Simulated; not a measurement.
# ScAlCu: one candidate of a structure search, part 2 of 3

Where does this trial cell of ScAlCu go when cell and atoms are let free?

DFT PBE, scalar-relativistic, plane waves, PAW. Earlier steps stand in the parts before.

## (3) Coarse relaxation

input.yaml

```yaml
crystal:
  lattice:
    - [3.77939156, 0.0, 0.0]
    - [-1.88969578, 3.2730491, 0.0]
    - [0.0, 0.0, 7.56357242]
  atoms:
    - { symbol: Sc, position: [0.33333333, 0.66666667, 0.75] }
    - { symbol: Sc, position: [0.66666667, 0.33333333, 0.25] }
    - { symbol: Al, position: [0.0, 0.0, 0.0] }
    - { symbol: Al, position: [0.0, 0.0, 0.5] }
    - { symbol: Cu, position: [0.0, 0.0, 0.25] }
    - { symbol: Cu, position: [0.0, 0.0, 0.75] }
basis:
  ecutwfc: 420
kpoints:
  mp_grid: { grid: [6, 6, 2] }
hamiltonian:
  xc: pbe
scf:
  occupations: { method: gaussian, width: 0.1 }
  lower_state_search: "off"
output:
  forces: true
  stress: true
  eigenvalues: true
relax:
  adjacent_minimum: "off"
  f_tol: 0.04
  max_steps: 70
  cell: { stress_tol: 0.4 }
```

The run is started by

```console
$ dft run input.yaml --threads 1 --pin off --max-ram 2560MiB --backend cpu --events-out ev --progress --plain --runs-dir out
```

Output:

```text
Warning: RAYON_NUM_THREADS=1 ignored (pool sized by the plan → 1); use --threads N
Engine: dft, aarch64-unknown-linux-gnu
Pseudopotentials: kind: paw
Pseudopotential: Sc, paw, valence charge 11, recommended cutoff 420 eV (normal), Sc.paw
Pseudopotential: Al, paw, valence charge 3, recommended cutoff 420 eV (normal), Al.paw
Pseudopotential: Cu, paw, valence charge 19, recommended cutoff 420 eV (normal), Cu.paw
Functional definition: PBE
  parameter kappa = 0.804
  parameter beta = 0.06672455060314922
  exchange = pbe_x(kappa = kappa, mu = beta*pi^2/3)
  correlation = pbe_c(beta = beta)
Crystal: 6 atoms, lattice volume = 93.562 Å³
Basis set: ecut = 420 eV, 1825 PW (Γ), exchange–correlation on 54×54×108 points (8 copies of the dense FFT grid, shifted against one another)
Bands: 40, of which v1, the nominal top of the filled ones, is band 33 counted from 1 (32 counted from 0)
Symmetry: 24 space group operations
Space group: P63/mmc (ITA 194), of the structure as read, at distance tolerance 4.5e-5 Å
k-points: 14 of 72
Non-local potential: Sc, projectors of the file, l = 0: 3, l = 1: 2, l = 2: 3, l = 3: 1
Non-local potential: Al, projectors of the file, l = 0: 2, l = 1: 2, l = 2: 1
Non-local potential: Cu, projectors of the file, l = 0: 3, l = 1: 2, l = 2: 3, l = 3: 1
PAW form: soft (Blöchl's): semilocal exchange-correlation on the pseudo side does not see the compensation charge
PAW one-centre angular grid: Sc, 590 points (default); XC on 64 Gauss nodes
PAW one-centre angular grid: Al, 110 points (default); XC on 64 Gauss nodes
PAW one-centre angular grid: Cu, 590 points (default); XC on 64 Gauss nodes
Initial density: superposition of atomic densities (neutral atoms: chi_scale 0, normalization atom), corrected by the library's trained network
Initial wavefunctions: pseudopotential atomic-orbital guess
Functional: x = pbe(κ = 0.804, μ = 0.2195149727645171), c = pbe(β = 0.06672455060314922)
SCF iter   1: F=—  HF=-18586.051189 eV  |F-HF|=—  |Δ(HF+E_count)|=         —  Δρ=7.60e-3  dr2=6.08e-2  ethr=1.77e-3  ⟨swp⟩=6.4  Hψ=2295  notcnv=0
preconditioner: auto → Kerker (q_TF=auto, 2.574 Å⁻¹)  [metal: Δε(μ)=0.066 eV  Ē_g=6.596 eV  σ=0.100 eV  W_gap=0.34  n_scr=36 (ndim 8)  ℏωp=22.4 eV  f_vac=0.000  D(μ)=4.61/eV (n_scr^D=36)]
SCF iter   2: F=—  HF=-18586.043296 eV  |F-HF|=—  |Δ(HF+E_count)|=   7.89e-3  Δρ=3.85e-3  dr2=2.25e-2  ethr=9.21e-5  ⟨swp⟩=1.6  Hψ=761  notcnv=0
SCF iter   3: F=—  HF=-18586.040925 eV  |F-HF|=—  |Δ(HF+E_count)|=   2.37e-3  Δρ=4.26e-3  dr2=1.28e-2  ethr=3.40e-5  ⟨swp⟩=2.0  Hψ=759  notcnv=0
SCF iter   4: F=—  HF=-18586.037881 eV  |F-HF|=—  |Δ(HF+E_count)|=   3.04e-3  Δρ=7.02e-4  dr2=5.71e-4  ethr=1.93e-5  ⟨swp⟩=2.0  Hψ=724  notcnv=0
SCF iter   5: F=—  HF=-18586.037839 eV  |F-HF|=—  |Δ(HF+E_count)|=   4.20e-5  Δρ=3.09e-4  dr2=7.91e-5  ethr=8.66e-7  ⟨swp⟩=2.0  Hψ=840  notcnv=0
SCF iter   6: F=—  HF=-18586.037724 eV  |F-HF|=—  |Δ(HF+E_count)|=   1.15e-4  Δρ=4.86e-5  dr2=1.70e-6  ethr=1.20e-7  ⟨swp⟩=2.7  Hψ=819  notcnv=0
SCF iter   7: F=—  HF=-18586.037727 eV  |F-HF|=—  |Δ(HF+E_count)|=   3.01e-6  Δρ=3.08e-5  dr2=7.19e-7  ethr=2.58e-9  ⟨swp⟩=2.3  Hψ=893  notcnv=0
SCF iter   8: F=-18586.037727 eV  HF=-18586.037727 eV  |F-HF|=1.24e-8  |Δ(HF+E_count)|=   3.14e-7  Δρ=7.20e-6  dr2=5.04e-8  ethr=1.52e-10  ⟨swp⟩=6.7  Hψ=2304  notcnv=0
SCF 1 converged in 8 iterations: F = -18586.037727 eV  dr2 = 5.04e-8
relax step   1: F+E_penalty+E_count = -18586.03772706 eV  Δ(F+E_penalty+E_count) = +0.000e0 eV  max|allowed force component| = 1.488e-16 eV/Å  Δτ_max = 0.0000 Å  P = +65.862 GPa  Ω = 93.562 Å³  (8 SCF iters, dr2 threshold 1.00e-7 eV, accepted)
Crystal: 6 atoms, lattice volume = 102.618 Å³
Basis set: ecut = 420 eV, 2043 PW (Γ), exchange–correlation on 54×54×108 points (8 copies of the dense FFT grid, shifted against one another)
Initial density: handed on by an earlier stage of this run
Initial wavefunctions: those handed on with the density
iter 1 solved again at ethr=6.48e-4 eV; its pass at ethr=3.10e-3 eV (dr2=4.28e-1 eV) is discarded
SCF iter   1: F=—  HF=-18589.700688 eV  |F-HF|=—  |Δ(HF+E_count)|=         —  Δρ=2.11e-2  dr2=4.40e-1  ethr=6.48e-4  ⟨swp⟩=1.0  Hψ=2636  notcnv=0
preconditioner: auto → Resta (q_TF=auto, 2.535 Å⁻¹)  ε∞=12.1  [insulator: Δε(μ)=0.230 eV  Ē_g=6.406 eV  σ=0.100 eV  W_gap=0.75  n_scr=36 (ndim 8)  ℏωp=21.4 eV  f_vac=0.000  D(μ)=2.56/eV (n_scr^D=22)  ε∞_Penn≈12.1]
SCF iter   2: F=—  HF=-18589.630999 eV  |F-HF|=—  |Δ(HF+E_count)|=   6.97e-2  Δρ=7.30e-3  dr2=2.64e-2  ethr=6.48e-4  ⟨swp⟩=2.4  Hψ=896  notcnv=0
SCF iter   3: F=—  HF=-18589.618631 eV  |F-HF|=—  |Δ(HF+E_count)|=   1.24e-2  Δρ=3.62e-3  dr2=1.71e-2  ethr=4.00e-5  ⟨swp⟩=2.0  Hψ=1196  notcnv=0  defer=15
SCF iter   4: F=—  HF=-18589.617539 eV  |F-HF|=—  |Δ(HF+E_count)|=   1.09e-3  Δρ=1.29e-3  dr2=1.42e-3  ethr=2.59e-5  ⟨swp⟩=2.0  Hψ=744  notcnv=0  defer=15
SCF iter   5: F=—  HF=-18589.618151 eV  |F-HF|=—  |Δ(HF+E_count)|=   6.12e-4  Δρ=3.53e-4  dr2=1.20e-4  ethr=2.15e-6  ⟨swp⟩=2.0  Hψ=775  notcnv=0  defer=15
SCF iter   6: F=—  HF=-18589.618246 eV  |F-HF|=—  |Δ(HF+E_count)|=   9.46e-5  Δρ=1.23e-4  dr2=1.84e-5  ethr=1.81e-7  ⟨swp⟩=2.0  Hψ=752  notcnv=0  defer=15
SCF iter   7: F=—  HF=-18589.618246 eV  |F-HF|=—  |Δ(HF+E_count)|=   8.10e-7  Δρ=2.60e-5  dr2=1.08e-6  ethr=2.80e-8  ⟨swp⟩=2.0  Hψ=652  notcnv=0  defer=15
SCF iter   8: F=-18589.618246 eV  HF=-18589.618246 eV  |F-HF|=1.73e-8  |Δ(HF+E_count)|=   1.95e-9  Δρ=7.48e-6  dr2=5.75e-8  ethr=9.09e-10  ⟨swp⟩=8.0  Hψ=2312  notcnv=0
SCF 2 converged in 8 iterations: F = -18589.618246 eV  dr2 = 5.75e-8
relax step   2: F+E_penalty+E_count = -18589.61824639 eV  Δ(F+E_penalty+E_count) = -3.581e0 eV  max|allowed force component| = 2.220e-16 eV/Å  Δτ_max = 0.0000 Å  P = +43.173 GPa  Ω = 102.618 Å³  energy of the carried Pulay correction = -3.483e-3 eV  (8 SCF iters, dr2 threshold 6.00e-7 eV, accepted)
Crystal: 6 atoms, lattice volume = 112.619 Å³
Basis set: ecut = 420 eV, 2211 PW (Γ), exchange–correlation on 54×54×108 points (8 copies of the dense FFT grid, shifted against one another)
iter 1 solved again at ethr=7.92e-4 eV; its pass at ethr=3.10e-3 eV (dr2=5.22e-1 eV) is discarded
SCF iter   1: F=—  HF=-18592.123257 eV  |F-HF|=—  |Δ(HF+E_count)|=         —  Δρ=2.32e-2  dr2=5.24e-1  ethr=7.92e-4  ⟨swp⟩=1.1  Hψ=2991  notcnv=0
preconditioner: auto → Resta (q_TF=auto, 2.496 Å⁻¹)  ε∞=12.6  [insulator: Δε(μ)=0.125 eV  Ē_g=5.992 eV  σ=0.100 eV  W_gap=0.52  n_scr=36 (ndim 8)  ℏωp=20.4 eV  f_vac=0.000  D(μ)=2.57/eV (n_scr^D=22)  ε∞_Penn≈12.6]
SCF iter   2: F=—  HF=-18592.043378 eV  |F-HF|=—  |Δ(HF+E_count)|=   7.99e-2  Δρ=7.17e-3  dr2=2.20e-2  ethr=7.92e-4  ⟨swp⟩=2.4  Hψ=896  notcnv=0
SCF iter   3: F=—  HF=-18592.028784 eV  |F-HF|=—  |Δ(HF+E_count)|=   1.46e-2  Δρ=3.66e-3  dr2=1.75e-2  ethr=3.33e-5  ⟨swp⟩=2.0  Hψ=1163  notcnv=0  defer=12
SCF iter   4: F=—  HF=-18592.027166 eV  |F-HF|=—  |Δ(HF+E_count)|=   1.62e-3  Δρ=1.39e-3  dr2=2.38e-3  ethr=2.66e-5  ⟨swp⟩=2.0  Hψ=681  notcnv=0  defer=12
SCF iter   5: F=—  HF=-18592.027521 eV  |F-HF|=—  |Δ(HF+E_count)|=   3.55e-4  Δρ=4.69e-4  dr2=2.32e-4  ethr=3.61e-6  ⟨swp⟩=2.0  Hψ=759  notcnv=0  defer=12
SCF iter   6: F=—  HF=-18592.027715 eV  |F-HF|=—  |Δ(HF+E_count)|=   1.95e-4  Δρ=1.37e-4  dr2=2.55e-5  ethr=3.51e-7  ⟨swp⟩=2.0  Hψ=726  notcnv=0  defer=12
SCF iter   7: F=—  HF=-18592.027714 eV  |F-HF|=—  |Δ(HF+E_count)|=   1.50e-6  Δρ=2.77e-5  dr2=1.15e-6  ethr=3.86e-8  ⟨swp⟩=2.3  Hψ=789  notcnv=0  defer=12
SCF iter   8: F=-18592.027714 eV  HF=-18592.027714 eV  |F-HF|=1.55e-9  |Δ(HF+E_count)|=   3.82e-8  Δρ=4.97e-6  dr2=2.95e-8  ethr=9.09e-10  ⟨swp⟩=8.2  Hψ=2367  notcnv=0
SCF 3 converged in 8 iterations: F = -18592.027714 eV  dr2 = 2.95e-8
relax step   3: F+E_penalty+E_count = -18592.02771364 eV  Δ(F+E_penalty+E_count) = -2.409e0 eV  max|allowed force component| = 1.480e-16 eV/Å  Δτ_max = 0.0000 Å  P = +25.890 GPa  Ω = 112.619 Å³  energy of the carried Pulay correction = -6.977e-3 eV  (8 SCF iters, dr2 threshold 6.00e-7 eV, accepted)
[... from here on, the SCF cycles and remarks between the steps are left out ...]
relax step   4: F+E_penalty+E_count = -18593.50842475 eV  Δ(F+E_penalty+E_count) = -1.481e0 eV  max|allowed force component| = 2.405e-16 eV/Å  Δτ_max = 0.0000 Å  P = +12.095 GPa  Ω = 124.526 Å³  energy of the carried Pulay correction = -1.073e-2 eV  (8 SCF iters, dr2 threshold 6.00e-7 eV, accepted)
relax step   5: F+E_penalty+E_count = -18594.05170077 eV  Δ(F+E_penalty+E_count) = -5.433e-1 eV  max|allowed force component| = 1.002e-16 eV/Å  Δτ_max = 0.0000 Å  P = +1.633 GPa  Ω = 137.474 Å³  energy of the carried Pulay correction = -1.439e-2 eV  (8 SCF iters, dr2 threshold 6.00e-7 eV, accepted)
relax step   6: F+E_penalty+E_count = -18594.06110187 eV  Δ(F+E_penalty+E_count) = -9.401e-3 eV  max|allowed force component| = 2.591e-16 eV/Å  Δτ_max = 0.0000 Å  P = +0.527 GPa  Ω = 139.604 Å³  energy of the carried Pulay correction = -1.497e-2 eV  (7 SCF iters, dr2 threshold 6.00e-7 eV, accepted)
relax step   7: F+E_penalty+E_count = -18594.06381040 eV  Δ(F+E_penalty+E_count) = -2.709e-3 eV  max|allowed force component| = 2.591e-16 eV/Å  Δτ_max = 0.0000 Å  P = -0.126 GPa  Ω = 140.219 Å³  energy of the carried Pulay correction = -1.513e-2 eV  (6 SCF iters, dr2 threshold 6.00e-7 eV, accepted)
relax step   8: F+E_penalty+E_count = -18594.35846939 eV  Δ(F+E_penalty+E_count) = -2.947e-1 eV  max|allowed force component| = 2.591e-16 eV/Å  Δτ_max = 0.0000 Å  P = +3.299 GPa  Ω = 140.219 Å³  stress off target by 4.83e0 GPa  SCF on the basis re-selected at this cell (its energy is not comparable with the rows above)  (9 SCF iters)
relax step   9: F+E_penalty+E_count = -18594.42641078 eV  Δ(F+E_penalty+E_count) = -6.794e-2 eV  max|allowed force component| = 1.665e-16 eV/Å  Δτ_max = 0.0000 Å  P = +1.122 GPa  Ω = 145.213 Å³  energy of the carried Pulay correction = -1.361e-3 eV  (7 SCF iters, dr2 threshold 6.00e-7 eV, accepted)
relax step  10: F+E_penalty+E_count = -18594.43571992 eV  Δ(F+E_penalty+E_count) = -9.309e-3 eV  max|allowed force component| = 1.403e-16 eV/Å  Δτ_max = 0.0000 Å  P = -0.024 GPa  Ω = 148.303 Å³  energy of the carried Pulay correction = -2.448e-3 eV  (7 SCF iters, dr2 threshold 6.00e-7 eV, accepted)
iter 1 solved again at ethr=2.10e-7 eV; its pass at ethr=3.10e-3 eV (dr2=1.38e-4 eV) is discarded
SCF iter   1: F=—  HF=-18594.434104 eV  |F-HF|=—  |Δ(HF+E_count)|=         —  Δρ=4.85e-4  dr2=8.83e-6  ethr=2.10e-7  ⟨swp⟩=3.1  Hψ=3652  notcnv=0
preconditioner: auto → Kerker (q_TF=auto, 2.384 Å⁻¹)  [metal: Δε(μ)=0.072 eV  Ē_g=4.595 eV  σ=0.100 eV  W_gap=0.38  n_scr=36 (ndim 8)  ℏωp=17.8 eV  f_vac=0.000  D(μ)=4.46/eV (n_scr^D=36)]
SCF iter   2: F=—  HF=-18594.436687 eV  |F-HF|=—  |Δ(HF+E_count)|=   2.58e-3  Δρ=2.46e-4  dr2=2.26e-6  ethr=1.34e-8  ⟨swp⟩=2.0  Hψ=792  notcnv=0
SCF iter   3: F=—  HF=-18594.437615 eV  |F-HF|=—  |Δ(HF+E_count)|=   9.28e-4  Δρ=1.10e-5  dr2=4.62e-8  ethr=3.42e-9  ⟨swp⟩=2.0  Hψ=738  notcnv=0
SCF iter   4: F=—  HF=-18594.437616 eV  |F-HF|=—  |Δ(HF+E_count)|=   1.55e-6  Δρ=2.64e-6  dr2=1.79e-8  ethr=7.00e-11  ⟨swp⟩=2.0  Hψ=790  notcnv=0
SCF iter   5: F=—  HF=-18594.437616 eV  |F-HF|=—  |Δ(HF+E_count)|=   7.60e-9  Δρ=3.15e-6  dr2=1.24e-8  ethr=2.71e-11  ⟨swp⟩=2.1  Hψ=771  notcnv=0
SCF iter   6: F=-18594.437616 eV  HF=-18594.437616 eV  |F-HF|=6.48e-10  |Δ(HF+E_count)|=   2.08e-9  Δρ=8.08e-7  dr2=2.18e-9  ethr=5.82e-12  ⟨swp⟩=3.0  Hψ=2015  notcnv=0
SCF 11 converged in 6 iterations: F = -18594.437616 eV  dr2 = 2.18e-9
relax step  11: F+E_penalty+E_count = -18594.43761620 eV  Δ(F+E_penalty+E_count) = -1.896e-3 eV  max|allowed force component| = 1.480e-16 eV/Å  Δτ_max = 0.0000 Å  P = -0.045 GPa  Ω = 148.303 Å³  stress off target by 6.00e-2 GPa  SCF on the basis re-selected at this cell (its energy is not comparable with the rows above)  (6 SCF iters)
basis re-selected at this cell: Δ(F+E_penalty+E_count) = -1.896e-3 eV, ΔP = -0.021 GPa vs the last step (what re-selecting the basis moved, of the pressure what is left beyond the Pulay correction that the steps carried, after the strain that the cell walked since its last selection, with what the two solves' SCF thresholds leave and, on support functions, any second-order correction that the steps lacked; it is no measure of the basis error at this ecutwfc). This SCF's stress stands 6.00e-2 GPa from its target on what of the cell is left free (relax.cell.stress_tol is 4.00e-1 GPa) and its largest allowed force component is 1.48e-16 eV/Å (relax.f_tol is 4.00e-2 eV/Å): within both
SCF converged after 6 iterations
Free energy (F): -18594.437616 eV
Harris-Foulkes:  -18594.437616 eV  (|F-HF|=6.48e-10)
Internal energy: -18594.415363 eV  (E = F + TS)
E sigma→0 (E₀):  -18594.426490 eV
Entropy (-TS):   -0.022253 eV (-3.709 meV/atom)
Fermi energy:    6.546317 eV
--- Per-component energies (eV) ---
  E_band       = -1542.240588
  E_kinetic    = 1160.085058
  E_local      = -15271.326671  (includes V_loc(G=0)·N_el)
  E_nonlocal   = 952.500948
  E_hartree    = 6640.563745
  E_xc         = -463.558483
  E_vxc        = -542.335253  (∫ρ·V_xc dr)
  E_paw        = -6159.732379  (= ΣΔE_a)
  E_vpaw       = -1122.295555  (= ΣTr[D̂ρ^β])
  E_aug_tail   = 0.000587  (compensation charges beyond the density's cutoff)
  E_ewald      = -5452.948170
  E_smearing   = -0.022253  (= −TS)
  E_closure    = 0.000000  (closes the sum)
  Σ components = -18594.437616   (vs F -18594.437616, Δ=0.00e0)
--- Forces (eV/Å), atoms counted from 1 ---
  atom   1  Sc     0.00000000     0.00000000    -0.00000000
  atom   2  Sc    -0.00000000    -0.00000000     0.00000000
  atom   3  Al    -0.00000000     0.00000000     0.00000000
  atom   4  Al    -0.00000000    -0.00000000     0.00000000
  atom   5  Cu    -0.00000000    -0.00000000     0.00000000
  atom   6  Cu    -0.00000000     0.00000000    -0.00000000
  max |Σ_I F_I| component: 8.33e-17 eV/Å
--- Stress (GPa, compression-positive) ---
       -0.038033      -0.000000      -0.000000
       -0.000000      -0.038033       0.000000
       -0.000000       0.000000      -0.059979
  P = ⅓ Tr σ = -0.0453 GPa (-0.453 kbar)
--- Band table (eV; the first three rows and the last of 14) ---
  k-point 0: bands = ["-107.2325", "-107.2325", "-64.6114", "-64.6112", "-64.5753", "-64.5753", "-64.5753", "-64.5753", "-43.6513", "-43.6512", "-22.3760", "-22.3743", "-22.2188", "-22.2188", "-22.2187", "-22.2187", "-0.6255", "1.1655", "1.3130", "2.2120", "2.2680", "2.5273", "2.5273", "2.5937", "2.5937", "2.7092", "2.7092", "2.7166", "2.7166", "5.8498", "6.0678", "6.3195", "6.3195", "6.6538", "6.6538", "7.9093", "7.9093", "7.9667", "7.9667", "8.0029"]
  k-point 1: bands = ["-107.2325", "-107.2325", "-64.6113", "-64.6113", "-64.5753", "-64.5753", "-64.5753", "-64.5753", "-43.6512", "-43.6512", "-22.3752", "-22.3752", "-22.2188", "-22.2188", "-22.2188", "-22.2188", "-0.1488", "-0.1488", "2.2241", "2.2241", "2.5598", "2.5598", "2.5598", "2.5598", "2.7129", "2.7129", "2.7129", "2.7129", "3.4294", "3.4294", "6.4749", "6.4749", "6.4749", "6.4749", "7.6018", "7.6018", "7.9636", "7.9636", "7.9636", "7.9636"]
  k-point 2: bands = ["-107.2325", "-107.2325", "-64.6114", "-64.6112", "-64.5753", "-64.5753", "-64.5753", "-64.5753", "-43.6509", "-43.6509", "-22.3755", "-22.3740", "-22.2232", "-22.2231", "-22.2193", "-22.2192", "-0.3994", "1.3407", "1.5435", "2.2806", "2.3206", "2.5060", "2.5129", "2.5804", "2.5854", "2.6538", "2.6600", "2.6833", "2.6896", "5.6874", "5.7748", "6.3557", "6.4941", "6.4990", "6.9063", "7.6069", "7.6923", "7.9223", "8.0675", "8.2478"]
  k-point 13: bands = ["-107.2325", "-107.2325", "-64.6113", "-64.6113", "-64.5754", "-64.5754", "-64.5753", "-64.5753", "-43.6496", "-43.6496", "-22.3735", "-22.3735", "-22.2329", "-22.2329", "-22.2264", "-22.2264", "1.0663", "1.0663", "2.3573", "2.3573", "2.3698", "2.3698", "2.5310", "2.5310", "2.6130", "2.6130", "2.7966", "2.7966", "4.3682", "4.3682", "5.2197", "5.2197", "5.5048", "5.5048", "7.4196", "7.4196", "7.9727", "7.9727", "8.4037", "8.4037"]
--- Relaxed structure (9 steps of the walk, 9 accepted, 2 SCFs on fresh bases) ---
  F+E_penalty+E_count = -18594.43761620 eV   max|allowed force component| = 1.480e-16 eV/Å   (the final SCF, on the basis selected at the relaxed cell)
  cell:  # Å, volume = 148.3034 Å³
    - [4.310580669657632, 1.068900603853477e-34, 0.0]
    - [-2.155290334828816, 3.733072364985647, 0.0]
    - [0.0, 0.0, 9.21613632677791]
  atoms:
    - { symbol: Sc, position: [0.33333333333333337, 0.6666666666666667, 0.75] }
    - { symbol: Sc, position: [0.6666666666666666, 0.33333333333333337, 0.25] }
    - { symbol: Al, position: [6.623194697341912e-34, 8.897820428071106e-35, 0.0] }
    - { symbol: Al, position: [6.467013357050328e-34, 8.959114254211665e-35, 0.5] }
    - { symbol: Cu, position: [-1.2274871726186229e-33, -2.698665008591899e-33, 0.25] }
    - { symbol: Cu, position: [1.8696614262280663e-33, 2.4254988567588093e-33, 0.75] }
```

Wall time 66 s (1 thread of Arm Neoverse V1, shared host); peak memory 0.41 GiB.

Relaxation path:

| step | energy from step 1 (eV/cell) | largest force component (eV/Å) | pressure (GPa) | volume (Å³) |
| --- | --- | --- | --- | --- |
| 1 | 0.0000 | 0.0000 | 65.86 | 93.56 |
| 2 | -3.5805 | 0.0000 | 43.17 | 102.62 |
| 3 | -5.9900 | 0.0000 | 25.89 | 112.62 |
| 4 | -7.4707 | 0.0000 | 12.09 | 124.53 |
| 5 | -8.0140 | 0.0000 | 1.63 | 137.47 |
| 6 | -8.0234 | 0.0000 | 0.53 | 139.60 |
| 7 | -8.0261 | 0.0000 | -0.13 | 140.22 |
| 8 | -8.3207 | 0.0000 | 3.30 | 140.22 |
| 9 | -8.3887 | 0.0000 | 1.12 | 145.21 |
| 10 | -8.3980 | 0.0000 | -0.02 | 148.30 |
| 11 | -8.3999 | 0.0000 | -0.05 | 148.30 |

Step 1 is the start. Steps 8, 11 each repeat the geometry before them on a plane-wave basis chosen anew, so the energy can jump there without any move.

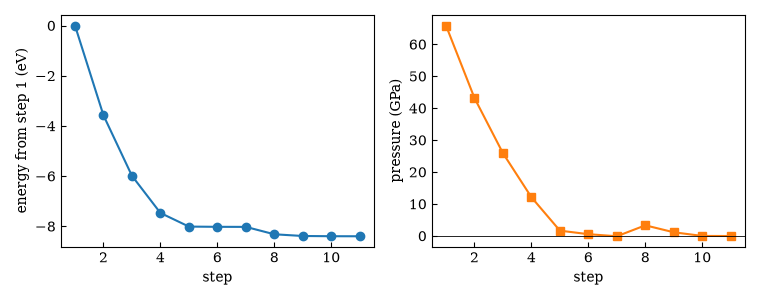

Energy and pressure along the relaxation.

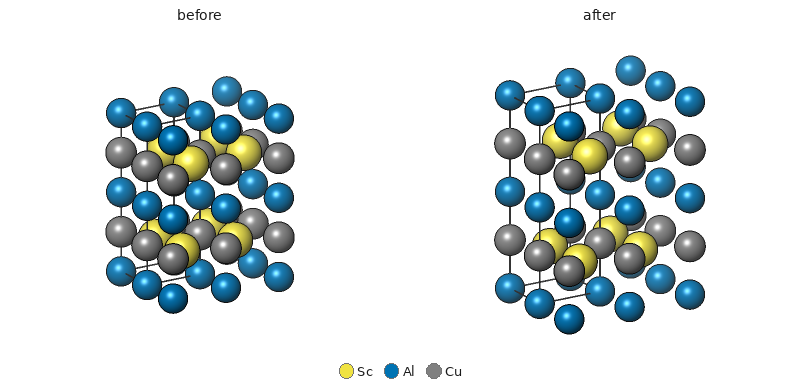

Before and after, at one scale.

|  | before | after | change |
| --- | --- | --- | --- |
| a (Å) | 3.779 | 4.311 | +14.1 % |
| b (Å) | 3.779 | 4.311 | +14.1 % |
| c (Å) | 7.564 | 9.216 | +21.8 % |
| volume (Å³/atom) | 15.59 | 24.72 | +58.5 % |
| shortest distance (Å) | 1.891 | 2.304 | +21.8 % |
| space group (0.01 Å) | P6_3/mmc | P6_3/mmc | same |

The run keeps the 24 symmetry operations of the start, so it could not have lowered the symmetry.

## (4) Spin check on a coarse mesh

input.yaml

```yaml
crystal:
  lattice:
    - [4.3105806697, 0.0, 0.0]
    - [-2.1552903348, 3.733072365, 0.0]
    - [0.0, 0.0, 9.2161363268]
  atoms:
    - { symbol: Sc, position: [0.3333333333, 0.6666666667, 0.75], spin: 1.0 }
    - { symbol: Sc, position: [0.6666666667, 0.3333333333, 0.25], spin: 1.0 }
    - { symbol: Al, position: [0.0, 0.0, 0.0] }
    - { symbol: Al, position: [0.0, 0.0, 0.5] }
    - { symbol: Cu, position: [0.0, 0.0, 0.25] }
    - { symbol: Cu, position: [0.0, 0.0, 0.75] }
basis:
  ecutwfc: 420
kpoints:
  mp_grid: { grid: [6, 6, 2] }
hamiltonian:
  xc: pbe
scf:
  occupations: { method: gaussian, width: 0.1 }
  lower_state_search: "off"
output:
  forces: true
  stress: true
  eigenvalues: true
  populations: true
magnetization:
  spin_polarized: true
```

The run is started by

```console
$ dft run input.yaml --threads 1 --pin off --max-ram 2560MiB --backend cpu --events-out ev --progress --plain --runs-dir out
```

Output, shortened:

```text
[...]
SCF converged after 16 iterations
Magnetization: -0.0000 μB (33.0000 up, 33.0000 down)
Absolute magnetization: 0.0000 μB (∫|ρ↑−ρ↓|, with the PAW one-centre terms)
Spin contamination: 0.0000 ħ² per cell (⟨S²⟩ above its minimum at these occupations)
[...]
       -0.000000      -0.000000      -0.059980
  P = ⅓ Tr σ = -0.0454 GPa (-0.454 kbar)
--- Band table (eV; the first three rows and the last of 28) ---
[...]
--- Löwdin populations: 6 sites ---
  site symbol       q [e]    m [muB]
     0     Sc     10.4574    -0.0000
     1     Sc     10.4574    -0.0000
     2     Al      3.7564    -0.0000
     3     Al      3.7564    -0.0000
     4     Cu     18.5598     0.0000
     5     Cu     18.5598     0.0000
  spilling = 0.006859 (of n_electrons = 66.000000)
```

Run time: 27 s. Hardware: 1 thread of Arm Neoverse V1, shared host; peak memory 0.47 GiB.

Site by site:

```csv
atom,Löwdin electrons
Sc1,10.46
Sc2,10.46
Al3,3.76
Al4,3.76
Cu5,18.56
Cu6,18.56
```

The Löwdin counts miss 0.45 of the 66 electrons, which the atomic orbitals do not span, so they are no charges.

The same cell is solved with trial moments on Sc. The largest site moment that stays is 0.00 μB and the cell's total 0.00 μB. The workflow keeps spin only above 0.25 μB on a site, so the next run goes without spin.

(Part 2 of 3 ends here.)
